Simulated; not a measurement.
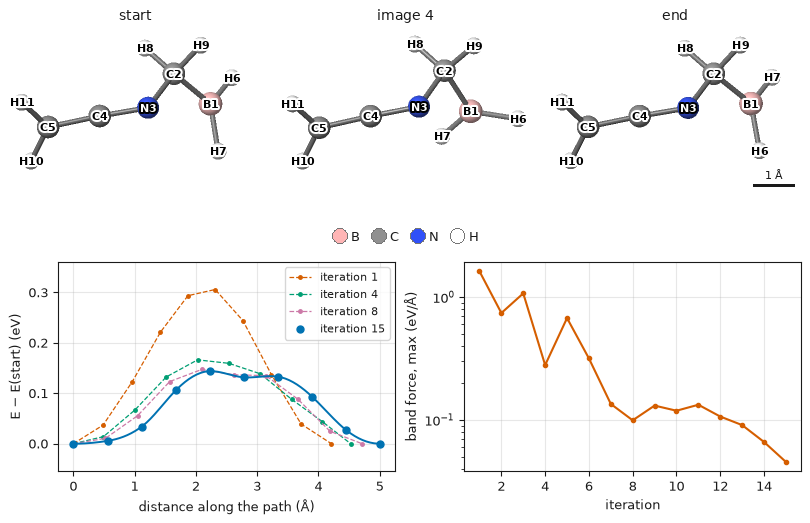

A search for the minimum-energy path of C$_{3}$H$_{6}$BN by the nudged elastic band. Images are numbered from 0 (start) to 9 (end). The plot follows the band through its iterations. Style: ball-and-stick. Shown at a tilt.

Method: RKS B3LYP-D4/6-31G* in the program. Settings: 8 movable images; no climbing image; force threshold 0.05 eV/Å; iteration limit 60; starting path by image-dependent pair potential.

> Did the band converge, and can the barrier be trusted?

The run is converged, with reservations. The band converged in 15 iterations. The largest component of the band force went from 1.6 to 0.046 eV/Å. No image climbed, so unless symmetry puts the highest image on the saddle point, the true maximum along this path can be higher. The first iteration put the highest image at 0.306 eV. The barrier is about 0.144 eV in both directions, with image 4 at the top; the ends have the same energy.

The B3LYP-D4/6-31G* path search behind this (11 atoms in its input) needed 4.3 min on one thread of Intel Xeon 6975P-C (Granite Rapids), with a peak memory of 0.19 GiB. The host was shared, and the program was a development build.
